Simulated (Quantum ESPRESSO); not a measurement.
**Gd L₃ ELNES/XANES of GdAlO3 (Pm-3m) from DFT**

What does one-electron theory with a core hole give for the Gd L₃ edge of GdAlO3 (Pm-3m)?

Method: X-ray absorption near-edge structure, plane-wave PAW PBEsol, one-electron final states by a Lanczos continued fraction, without spin-orbit coupling, in Quantum ESPRESSO 7.5.

### 1. The starting structure

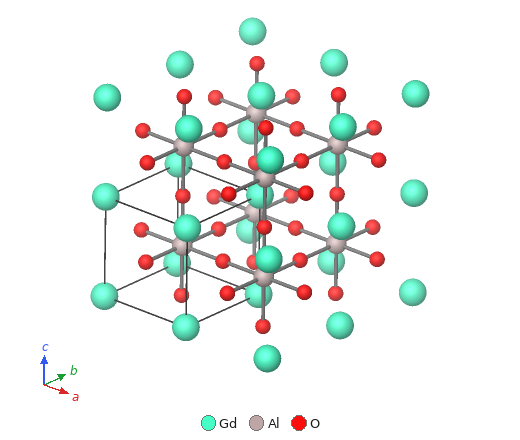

The starting structure, seen from a free direction (gadolinium teal, aluminium light grey, oxygen red). 2×2×2 cells are drawn. Some periodic images of atoms are drawn too.

Structure file:

```cif
data_structure
_symmetry_space_group_name_H-M 'P 1'
_symmetry_Int_Tables_number 1
_cell_length_a 3.7353
_cell_length_b 3.7353
_cell_length_c 3.7353
_cell_angle_alpha 90.000
_cell_angle_beta 90.000
_cell_angle_gamma 90.000
_cell_volume 52.12
loop_
_atom_site_label
_atom_site_type_symbol
_atom_site_fract_x
_atom_site_fract_y
_atom_site_fract_z
_atom_site_occupancy
Gd1 Gd 0.00000 0.00000 0.00000 1
Al2 Al 0.50000 0.50000 0.50000 1
O3 O 0.50000 0.50000 0.00000 1
O4 O 0.50000 0.00000 0.50000 1
O5 O 0.00000 0.50000 0.50000 1
```

### 2. The field without a hole

A plain self-consistent run shows whether there is a gap, which decides the set-up of the core-hole run.

File scf.in:

```
&control
   calculation='scf', prefix='x', pseudo_dir='../pp', outdir='tmp', tprnfor=.true.
/
&system
   ibrav=0, nat=5, ntyp=3, nbnd=20
   ecutwfc=47, ecutrho=360
   occupations='smearing', smearing='mv', degauss=0.015
/
&electrons
   conv_thr=5.0e-08, electron_maxstep=120
   mixing_beta=0.5
/
ATOMIC_SPECIES
Gd3 1.0 Gd.pbesol-spdn-kjpaw.UPF
Al 1.0 Al.pbesol-nl-kjpaw.UPF
O 1.0 O.pbesol-n-kjpaw.UPF
CELL_PARAMETERS angstrom
  3.73532800 0.00000000 0.00000000
  0.00000000 3.73532800 0.00000000
  0.00000000 0.00000000 3.73532800
ATOMIC_POSITIONS crystal
Gd3  0.00000000 0.00000000 0.00000000
Al   0.50000000 0.50000000 0.50000000
O    0.50000000 0.50000000 0.00000000
O    0.50000000 0.00000000 0.50000000
O    0.00000000 0.50000000 0.50000000
K_POINTS automatic
7 7 7 0 0 0
```

File Gd.pbesol-spdn-kjpaw.ld1.in:

```
&input
   title='Gd', zed=64., rel=1, iswitch=3, dft='PBESOL',
   config='[Xe] 4f7.0 5d1.0 6s1.5 6p0.5'
/
&inputp
   file_pseudopw='Gd.pbesol-spdn-kjpaw.UPF', author='',
   lpaw=.true.,
   pseudotype=3,
   lloc=-1,
   rcloc=2.0,
   which_augfun='PSQ',
   rmatch_augfun_nc=.true.,
   nlcc=.true.,
   new_core_ps=.true.,
   rcore=1.1,
   tm=.true.,
   lgipaw_reconstruction=.true., use_paw_as_gipaw=.true.
/
6
5S  1  0  2.00  0.00  1.30  1.70  0.0
6S  2  0  1.50  0.00  1.30  1.70  0.0
5P  2  1  6.00  0.00  1.30  1.80  0.0
6P  3  1  0.50  0.00  1.30  1.80  0.0
5D  3  2  1.00  0.00  1.30  2.00  0.0
5D  3  2  0.00  2.00  1.30  2.00  0.0
```

File Al.pbesol-nl-kjpaw.ld1.in:

```
&input
   title='Al', zed=13., rel=1, iswitch=3, dft='PBESOL',
   config='[Ne] 3s2 3p1 3d-1'
/
&inputp
   file_pseudopw='Al.pbesol-nl-kjpaw.UPF', author='',
   lpaw=.true.,
   pseudotype=3,
   lloc=2,
   which_augfun='PSQ',
   rmatch_augfun_nc=.true.,
   nlcc=.true.,
   new_core_ps=.true.,
   rcore=1.8,
   tm=.true.,
   lgipaw_reconstruction=.true., use_paw_as_gipaw=.true.
/
5
3S  1  0  2.00  0.00  1.50  1.90  0.0
3S  1  0  0.00  6.00  1.50  1.90  0.0
3P  2  1  1.00  0.00  1.50  1.90  0.0
3P  2  1  0.00  3.50  1.50  1.90  0.0
3D  3  2  0.00  1.00  1.90  1.90  0.0
```

File O.pbesol-n-kjpaw.ld1.in:

```
&input
   title='O', zed=8., rel=1, iswitch=3, dft='PBESOL',
   config='[He] 2s2 2p4'
/
&inputp
   file_pseudopw='O.pbesol-n-kjpaw.UPF', author='',
   lpaw=.true.,
   pseudotype=3,
   lloc=-1,
   rcloc=1.1,
   which_augfun='PSQ',
   rmatch_augfun_nc=.true.,
   nlcc=.true.,
   new_core_ps=.true.,
   rcore=0.7,
   tm=.true.,
   lgipaw_reconstruction=.true., use_paw_as_gipaw=.true.
/
4
2S  1  0  2.00  0.00  1.00  1.30  0.0
2S  1  0  0.00  1.00  1.00  1.30  0.0
2P  2  1  4.00  0.00  0.90  1.35  0.0
2P  2  1  0.00  0.05  0.90  1.35  0.0
```

Run with:

```sh
> OMP_NUM_THREADS=1 mpirun --oversubscribe --bind-to none -np 4 pw.x -nk 4 -in scf.in > scf.out
```

The log of the run:

```text
     [... banner and references ...]
using ibrav=0 with symmetry is DISCOURAGED, use correct ibrav instead

     G-vector sticks info
     --------------------

     Using Slab Decomposition

     bravais-lattice index     =            0
     lattice parameter (alat)  =       7.0587  a.u.
     unit-cell volume          =     351.7085 (a.u.)^3
     number of atoms/cell      =            5
     number of atomic types    =            3
     number of electrons       =        32.00
     number of Kohn-Sham states=           20
     kinetic-energy cutoff     =      47.0000  Ry
     charge density cutoff     =     360.0000  Ry
     scf convergence threshold =      5.0E-08
     mixing beta               =       0.5000
     number of iterations used =            8  plain     mixing
     Exchange-correlation= SLA  PW   PSX  PSC
                           (   1   4  10   8   0   0   0)

     celldm(1)=   7.058747  celldm(2)=   0.000000  celldm(3)=   0.000000
     celldm(4)=   0.000000  celldm(5)=   0.000000  celldm(6)=   0.000000

     crystal axes: (cart. coord. in units of alat)
               a(1) = (   1.000000   0.000000   0.000000 )
               a(2) = (   0.000000   1.000000   0.000000 )
               a(3) = (   0.000000   0.000000   1.000000 )

     reciprocal axes: (cart. coord. in units 2 pi/alat)
               b(1) = (  1.000000  0.000000  0.000000 )
               b(2) = (  0.000000  1.000000  0.000000 )
               b(3) = (  0.000000  0.000000  1.000000 )

     PseudoPot. #1 for Gd:     Pseudo is Projector augmented-wave + core cor, Zval = 11.0

     PseudoPot. #2 for Al:     Pseudo is Projector augmented-wave + core cor, Zval =  3.0

     ../pp/O.pbesol-n-kjpaw.UPF
     Pseudo is Projector augmented-wave + core cor, Zval =  6.0
     Shape of augmentation charge: PSQ
     Using radial grid of 1095 points,  4 beta functions with:
                l(1) =   0
                l(2) =   0
                l(3) =   1
                l(4) =   1
     Q(r) pseudized with 0 coefficients

     atomic species   valence    mass     pseudopotential
     Gd3              11.00     1.00000     Gd( 1.00)
     Al                3.00     1.00000     Al( 1.00)
     O                 6.00     1.00000     O ( 1.00)

     48 Sym. Ops., with inversion, found

   Cartesian axes

     site n.     atom                  positions (alat units)
         1        Gd3    tau(   1) = (   0.0000000   0.0000000   0.0000000  )
         2        Al     tau(   2) = (   0.5000000   0.5000000   0.5000000  )
         3        O      tau(   3) = (   0.5000000   0.5000000   0.0000000  )
         4        O      tau(   4) = (   0.5000000   0.0000000   0.5000000  )
         5        O      tau(   5) = (   0.0000000   0.5000000   0.5000000  )

     number of k points=    20  Marzari-Vanderbilt smearing, width (Ry)=  0.0150
                       cart. coord. in units 2pi/alat
        k(    1) = (   0.0000000   0.0000000   0.0000000), wk =   0.0058309
        k(    2) = (   0.0000000   0.0000000   0.1428571), wk =   0.0349854
        k(    3) = (   0.0000000   0.0000000   0.2857143), wk =   0.0349854
        k(    4) = (   0.0000000   0.0000000   0.4285714), wk =   0.0349854
        k(    5) = (   0.0000000   0.1428571   0.1428571), wk =   0.0699708
[...]
k(   18) = (   0.2857143   0.2857143   0.4285714), wk =   0.1399417
        k(   19) = (   0.2857143   0.4285714   0.4285714), wk =   0.1399417
        k(   20) = (   0.4285714   0.4285714   0.4285714), wk =   0.0466472

     Dense  grid:    40651 G-vectors     FFT dimensions: (  45,  45,  45)

     Smooth grid:    15419 G-vectors     FFT dimensions: (  32,  32,  32)

     Initial potential from superposition of free atoms

     starting charge      31.9763, renormalised to      32.0000
     Starting wfcs are   29 randomized atomic wfcs
     Checking if some PAW data can be deallocated...

[...]
estimated scf accuracy    <       0.23931212 Ry

     iteration #  3     ecut=    47.00 Ry     beta= 0.50
     Davidson diagonalization with overlap
     ethr =  7.48E-04,  avg # of iterations =  2.5

     total energy              =    -712.09068842 Ry
     estimated scf accuracy    <       0.03872835 Ry

     iteration #  4     ecut=    47.00 Ry     beta= 0.50
     Davidson diagonalization with overlap
     ethr =  1.21E-04,  avg # of iterations =  6.0

     total energy              =    -712.11593620 Ry
     estimated scf accuracy    <       0.00685286 Ry

     iteration #  5     ecut=    47.00 Ry     beta= 0.50
     Davidson diagonalization with overlap
     ethr =  2.14E-05,  avg # of iterations =  5.8

     total energy              =    -712.11770336 Ry
     estimated scf accuracy    <       0.00130420 Ry

[...]
c_bands:  1 eigenvalues not converged
[...]
total energy              =    -712.11801060 Ry
[...]
iteration # 12     ecut=    47.00 Ry     beta= 0.50
     Davidson diagonalization with overlap
     ethr =  1.70E-09,  avg # of iterations =  1.9

     total energy              =    -712.11801062 Ry
     estimated scf accuracy    <       0.00000013 Ry

     iteration # 13     ecut=    47.00 Ry     beta= 0.50
     Davidson diagonalization with overlap
     ethr =  4.14E-10,  avg # of iterations =  3.0

     total energy              =    -712.11801063 Ry
     estimated scf accuracy    <       0.00000006 Ry

     iteration # 14     ecut=    47.00 Ry     beta= 0.50
     Davidson diagonalization with overlap
     ethr =  1.76E-10,  avg # of iterations =  3.8

     End of self-consistent calculation

          k = 0.0000 0.0000 0.0000 (  1935 PWs)   bands (ev):

   -31.9788  -9.4719  -9.4719  -9.4719  -7.7175  -5.1700  -5.1700   5.9646
     5.9646   5.9646   9.5984   9.5984   9.5984  10.5422  10.5422  10.5422
    13.9180  13.9180  15.9595  16.5126

          k = 0.0000 0.0000 0.1429 (  1915 PWs)   bands (ev):

   -31.9757  -9.6788  -9.4625  -9.4625  -7.4593  -5.2271  -5.1543   5.9722
     5.9722   6.0294   9.2137   9.4049   9.4049  10.0632  10.4106  10.4106
    14.2837  14.5009  16.0491  16.4764

          k = 0.0000 0.0000 0.2857 (  1915 PWs)   bands (ev):

   -31.9686 -10.0361  -9.4412  -9.4412  -6.9206  -5.4289  -5.1187   5.9753
[...]
15.2388  15.6529  16.2687  17.6301

          k = 0.0000 0.0000 0.4286 (  1912 PWs)   bands (ev):

[...]
16.2257  16.4681  16.5240  18.6114

          k = 0.0000 0.1429 0.1429 (  1907 PWs)   bands (ev):

[...]
14.7068  14.7387  16.5634  16.7815

[...]
k = 0.2857 0.2857 0.4286 (  1911 PWs)   bands (ev):

[...]
16.6925  16.9029  16.9037  17.7030

          k = 0.2857 0.4286 0.4286 (  1912 PWs)   bands (ev):

[...]
6.6735   7.3976   7.4239   8.5536   9.1815  10.2712  10.3054  10.8694
    16.4567  16.8563  16.8846  17.6114

          k = 0.4286 0.4286 0.4286 (  1896 PWs)   bands (ev):

   -31.9338  -9.7523  -9.7163  -9.7163  -5.9851  -5.9085  -5.9085   3.3377
     7.0935   7.2664   7.2664   9.2275   9.2275  10.8078  10.8078  10.9736
    16.1013  16.2205  16.2205  18.0399

     the Fermi energy is    12.1097 ev

!    total energy              =    -712.11801063 Ry
     total all-electron energy =    -23470.481349 Ry
     estimated scf accuracy    <          6.8E-09 Ry
     smearing contrib. (-TS)   =       0.00000000 Ry
     internal energy E=F+TS    =    -712.11801063 Ry

     The total energy is F=E-TS. E is the sum of the following terms:
     one-electron contribution =      -9.85457150 Ry
     hartree contribution      =      28.86488652 Ry
     xc contribution           =     -87.61998018 Ry
     ewald contribution        =    -155.13637973 Ry
     one-center paw contrib.   =    -488.37196574 Ry

     convergence has been achieved in  14 iterations

     Forces acting on atoms (cartesian axes, Ry/au):

     atom    1 type  1   force =     0.00000000    0.00000000    0.00000000
     atom    2 type  2   force =     0.00000000    0.00000000    0.00000000
     atom    3 type  3   force =     0.00000000    0.00000000    0.00000000
     atom    4 type  3   force =     0.00000000    0.00000000    0.00000000
     atom    5 type  3   force =     0.00000000    0.00000000    0.00000000

     Total force =     0.000000     Total SCF correction =     0.000000

     XML data file, charge density, pseudopotentials, collected wavefunctions

=------------------------------------------------------------------------------=
   JOB DONE.
=------------------------------------------------------------------------------=
```

Wall time 8.7 s (4 MPI ranks of Intel Xeon Platinum 8559C (Emerald Rapids), shared host); peak memory 0.1 GiB; 34 s of CPU time.

Absorbing atoms carry a label of their own (element plus a letter or digit), as the spectrum program needs them as separate species.

The mesh shows a gap of 2.94 eV, so the hole is first treated in a charged cell, without the excited electron.

### 3. Spectrum without a core hole, Gd atom 1

Without a hole the spectrum is the empty density of states of the right symmetry on the absorber, weighted by matrix elements. It needs only the small cell and serves as the baseline.

The absorber has 12 O at 2.64 Å (cuboctahedral, site symmetry m-3m).

File xspectra.in:

```
&input_xspectra
   calculation='xanes_dipole', edge='L3'
   prefix='x', outdir='tmp', xiabs=1, xe0=12.4458
   xonly_plot=.false., x_save_file='xanes.sav'
   xniter=3000, xcheck_conv=20, xerror=0.005
   xcoordcrys=.false., xepsilon(1)=1, xepsilon(2)=0, xepsilon(3)=0
/
&plot
   xnepoint=501, xemin=-10, xemax=70, terminator=.true., cut_occ_states=.true.
   xgamma=0.4
/
&pseudos
   filecore='../Gd.wfc'
/
&cut_occ
   cut_desmooth=0.1, cut_stepl=0.05, cut_stepu=0.05, cut_ierror=1e-5
/
5 5 5 0 0 0
```

Run with:

```sh
> OMP_NUM_THREADS=1 mpirun --oversubscribe --bind-to none -np 4 xspectra.x -nk 4 -in xspectra.in > xspectra.out
```

The log of the run:

```text
     [... banner and references ...]
Reading input_file

     calculation: xanes_dipole

     xepsilon  [cartesian coordinates]:   1.000000   0.000000   0.000000

     xonly_plot: FALSE
        => complete calculation: Lanczos + spectrum plot

     filecore (core-wavefunction file): ../Gd.wfc

     main plot parameters:
        cut_occ_states: TRUE
        gamma_mode:  constant
        -> using xgamma [eV]:  0.40
        xemin [eV]: -10.00
        xemax [eV]:  70.00
        xnepoint:  501
        xe0 [eV]:  12.445800 (energy zero read in input file)

[...]
Results of STEP 1 successfully written in x_save_file
     x_save_file name:
     ->  xanes.sav
     x_save_file version:  2

     ... End STEP 1 ...

     ... Begin STEP 2 ...

     The spectrum is calculated using the following parameters:
        xe0 [eV]:   12.4458
        the occupied states are elimintate from the spectrum
        xemin [eV]: -10.00
        xemax [eV]:  70.00
        xnepoint:  501
        constant broadening parameter [eV]:    0.400
        Core level energy [eV]:  -7243.
         (from electron binding energy of neutral atoms in X-ray data booklet)

     Cross-section successfully written in xanes.dat

     ... End STEP 2 ...

                                END JOB XSpectra
```

The job ended after 25 s (4 MPI ranks; peak memory 0.09 GiB).

The core hole lives too briefly for so narrow a line (tabulated full width 4.0 eV). The run keeps xgamma small, and the tables are broadened afterwards: Lorentzian half width 2 eV (not a setting of the program: the run's 0.4 eV curve was folded afterwards with a further Lorentzian).

The Gd L₃ spectrum, Gd atom 1, no core hole (energy from the lowest empty level; intensity scaled to a mean of 1 over the first 20 eV; folded afterwards to Lorentzian half width 2 eV; the points at xe0, where the cut of filled states can leave a spike, are interpolated):

```csv
E (eV),intensity
-2.0,0.39
-0.5,0.67
1.0,1.27
2.5,2.12
4.0,2.27
5.5,1.49
7.0,0.91
8.5,0.68
10.0,0.62
11.5,0.61
13.0,0.65
14.5,0.68
16.0,0.61
17.5,0.58
19.0,0.60
20.5,0.61
22.0,0.66
23.5,0.74
25.0,0.80
26.5,0.94
28.0,1.10
29.5,1.15
31.0,1.04
```

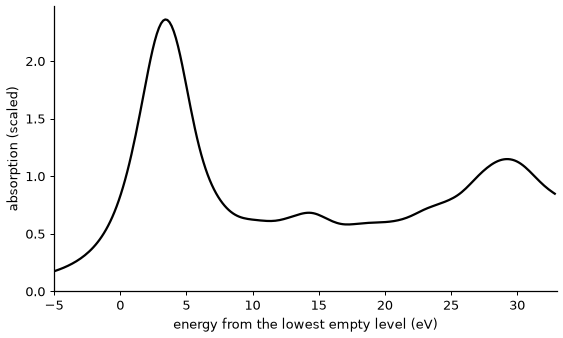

The Gd L₃ edge, Gd atom 1, no core hole: main maxima at 3.4, 14.3 and 29.2 eV.

Main maxima below 30 eV (height): 3.4 eV (2.36), 14.3 eV (0.68) and 29.2 eV (1.15). At an L edge the dipole rule selects empty d (and weakly s) states on the absorber, and the strong line at the onset measures the empty part of its d band.

### 4. Reference energy of the supercell

The photon energy needs a difference of total energies, so the cell and mesh of the coming hole run are first run without a hole.

File scf.in:

```
&control
   calculation='scf', prefix='x', pseudo_dir='../pp', outdir='tmp', tprnfor=.true.
/
&system
   ibrav=0, nat=10, ntyp=3, nbnd=36
   ecutwfc=47, ecutrho=360
   occupations='fixed'
/
&electrons
   conv_thr=1.0e-07, electron_maxstep=120
   mixing_beta=0.5
/
ATOMIC_SPECIES
Gd 1.0 Gd.pbesol-spdn-kjpaw.UPF
Al 1.0 Al.pbesol-nl-kjpaw.UPF
O 1.0 O.pbesol-n-kjpaw.UPF
CELL_PARAMETERS angstrom
  3.73532800 0.00000000 3.73532800
  0.00000000 3.73532800 3.73532800
  -3.73532800 -3.73532800 0.00000000
ATOMIC_POSITIONS crystal
Gd   0.00000000 0.00000000 0.00000000
Gd   0.50000000 0.50000000 0.50000000
Al   0.25000000 0.25000000 0.75000000
Al   0.75000000 0.75000000 0.25000000
O    0.00000000 0.00000000 0.50000000
O    0.50000000 0.50000000 0.00000000
O    0.50000000 0.00000000 0.00000000
O    0.00000000 0.50000000 0.50000000
O    0.00000000 0.50000000 0.00000000
O    0.50000000 0.00000000 0.50000000
K_POINTS automatic
4 4 4 0 0 0
```

Run with:

```sh
> OMP_NUM_THREADS=1 mpirun --oversubscribe --bind-to none -np 4 pw.x -nk 4 -in scf.in > scf.out
```

The log of the run:

```text
     [... banner and references ...]
[banner, memory and clock lines left out]
Found identity + ( -0.5000 -0.5000 -0.5000) symmetry
     This is a supercell, fractional translations are disabled
     using ibrav=0 with symmetry is DISCOURAGED, use correct ibrav instead

     G-vector sticks info

     bravais-lattice index     =            0
     lattice parameter (alat)  =       9.9826  a.u.
     unit-cell volume          =     703.4169 (a.u.)^3
     number of atoms/cell      =           10
[...]
Forces acting on atoms (cartesian axes, Ry/au):

     atom    1 type  1   force =    -0.00000000    0.00000000    0.00000000
     atom    2 type  1   force =     0.00000000    0.00000000    0.00000000
     atom    3 type  2   force =     0.00000000    0.00000000    0.00000000
[...]
atom    9 type  3   force =    -0.00000000   -0.00000000    0.00000000
     atom   10 type  3   force =    -0.00000000   -0.00000000    0.00000000

     Total force =     0.000000     Total SCF correction =     0.000000

     XML data file, charge density, pseudopotentials, collected wavefunctions
[key lines of the parts left out:]
!    total energy              =   -1424.23580344 Ry
convergence has been achieved in  19 iterations
```

Elapsed: 23 s, on 4 MPI ranks; peak memory 0.19 GiB; 89 s of CPU time.

Reference energy: -638664.330 eV with the cores included.

(Continued in part 2 of 3.)

[Banner, clock and machine lines of the logs are left out without a mark of their own.]

[Logs are printed without paths, hosts, clocks, repeated set-up lines and the standing remarks that a program may print on its own settings, such as how far it seeks lower states.]

[Hosts, paths, dates, database ids (printed as entryN), source tags and the programs' standing remarks are cut or masked in the printed files.]

[Lists of maxima count a maximum above −3 eV only where it reaches 4 % of the highest in the window and stands out from its surroundings by 2 % of it (1.5 % where it reaches 55 %); shoulders and weaker maxima are passed over, and of the rest the first, up to two pre-edge ones and the few strongest are named.]
